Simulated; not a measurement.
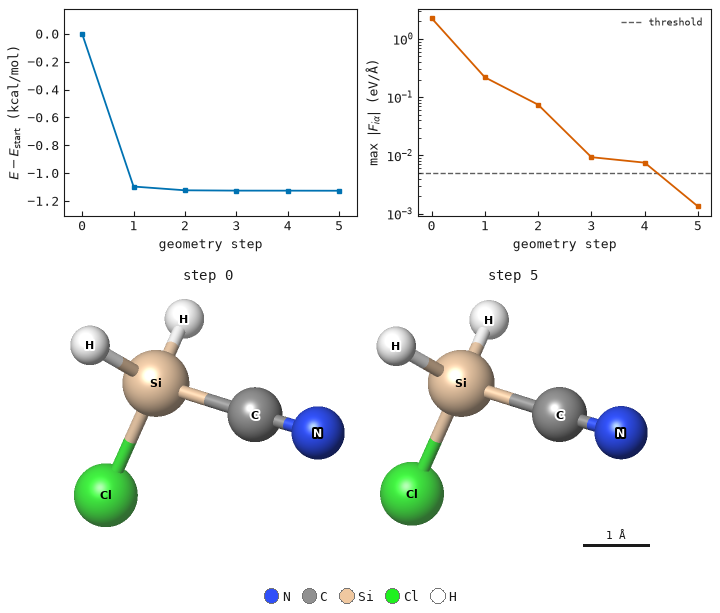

First and last geometry of a relaxation of CH$_{2}$ClNSi, with the history of the run. A ball-and-stick model, seen at a tilt.

The start comes from PBE-D4/def2-SVP.

Computed with RKS PBE0-D4/def2-TZVP. Settings: force threshold 0.005 eV/Å; at most 150 steps.

Question: Did the run converge, and what did it change?

Answer: It converged. The largest moves after the best rigid fit, 0.034 Å, are those of N and Cl atoms. Largest moves by element: Cl 0.034 Å, N 0.034 Å, H 0.024 Å, C 0.012 Å, Si 0.006 Å. Near-neighbour distances that change, for instance: Cl–Si 2.066 → 2.034 Å, C–N 1.173 → 1.152 Å, H–Si 1.495 → 1.475 Å, C–Si 1.862 → 1.845 Å. After 5 geometry steps the energy has fallen by 1.13 kcal/mol. The largest force component goes from 2.3 to 0.0013 eV/Å.

```
step  E − E(0), kcal/mol  largest force component, eV/Å
   0                0.00                         2.2690
   1               -1.10                         0.2191
   2               -1.12                         0.0743
   3               -1.13                         0.0093
   4               -1.13                         0.0075
   5               -1.13                         0.0013
```

A run of the PBE0-D4/def2-TZVP relaxation behind this (6 atoms in its input) took 15 s (wall time) on 2 threads (processor not recorded). The program was a development build.
